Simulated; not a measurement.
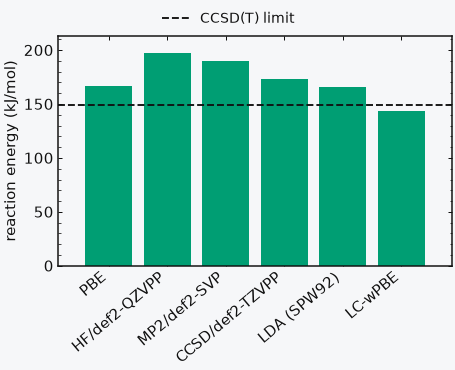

Electronic reaction energy of KNa ([Na][K]) + NH₃ (N) → NaNH₂ ([NH2][Na]) + KH ([KH]) (SMILES in brackets) at several levels (functionals in def2-TZVPP unless a basis is named), isolated molecules at PBE0-D4 triple-zeta geometries, minima by their frequencies, no zero-point or thermal terms. The line is frozen-core CCSD(T) at the basis limit (MP2 extrapolated from triple and quadruple zeta, plus CCSD(T) less MP2 in a smaller set). The distance of MP2/def2-SVP and CCSD/def2-TZVPP to the limit includes basis error. The limit lies 22.9 kJ/mol from CCSD(T)/def2-TZVPP, so the line itself is uncertain by a part of that.

**What range do the values span, the line included?**

From 143.8 kJ/mol (LC-wPBE) to 197.4 kJ/mol (HF/def2-QZVPP).

**What do zero-point energy and temperature add?**

Zero-point change −28.1 kJ/mol; at 298.15 K and 1 bar the CCSD(T) limit plus thermal terms gives an enthalpy of reaction of 122.4 and a free energy of 116.8 kJ/mol (harmonic PBE0-D4 modes, ideal gas).

Known limits of this run: no scalar relativity up to krypton; outer-core shells are correlated without core-valence functions, which makes the correlated values less sure.
